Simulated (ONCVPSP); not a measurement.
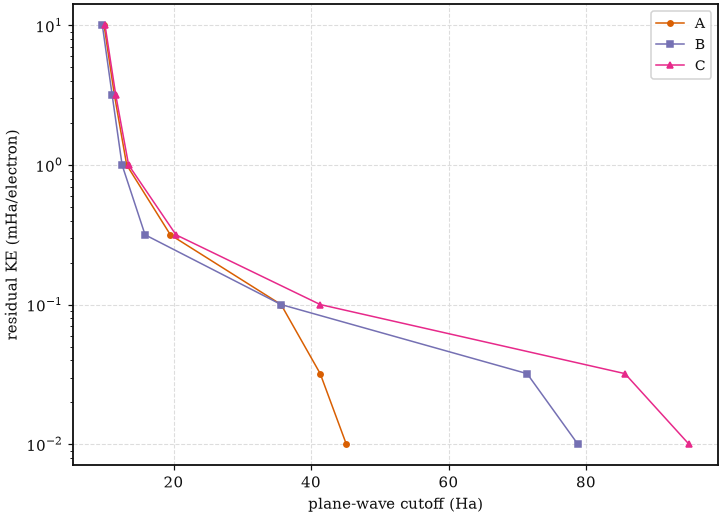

The residual kinetic energy of the 5d5/2 wave for 3 variants of one potential.

Base settings:

```
Element                 : tungsten
Generator               : ONCVPSP 4.0.1
Type                    : optimised norm-conserving Vanderbilt (ONCV)
Functional              : PBE
Relativity              : fully relativistic
Frozen core             : [Xe] 4f14
Valence charge          : 6
Reference configuration : 5d4 6s1 6p1
Partial waves           : 6s: rc 2.25 bohr, ncon 4, nbas 8, qcut 2.6 1/bohr, 3 projectors, debl 3.5 Ha; 6p: rc 2.80 bohr, ncon 4, nbas 8, qcut 3 1/bohr, 1 projector; 5d: rc 1.95 bohr, ncon 4, nbas 9, qcut 5.1 1/bohr, 2 projectors, debl 3.5 Ha
Local potential         : polynomial inside 1.35 bohr (lpopt 5, dvloc0 0 Ha)
Core correction         : none
```

Match the curves to these variants:
1. base
2. d: rc 1.76
3. d: nbas 7

A = 3, B = 1, C = 2.

What did the other tests of these runs give?

A: loose cutoff 14 Ha; bound ghosts flagged p3/2, p1/2; 2 of 4 tests not solved. B: loose cutoff 13 Ha; bound ghosts flagged p3/2, p1/2, d3/2; 2 of 4 tests not solved. C: loose cutoff 14 Ha; bound ghosts flagged p3/2, p1/2; 2 of 4 tests not solved. The loose cutoff is the first of the cutoffs at which the residual kinetic energy of the hardest occupied pseudo-wave falls to 1 and 0.1 mHa per electron.

Cost: 3 timed runs behind this needed 5.2 to 5.5 s of wall time each, on one thread (processor not recorded).
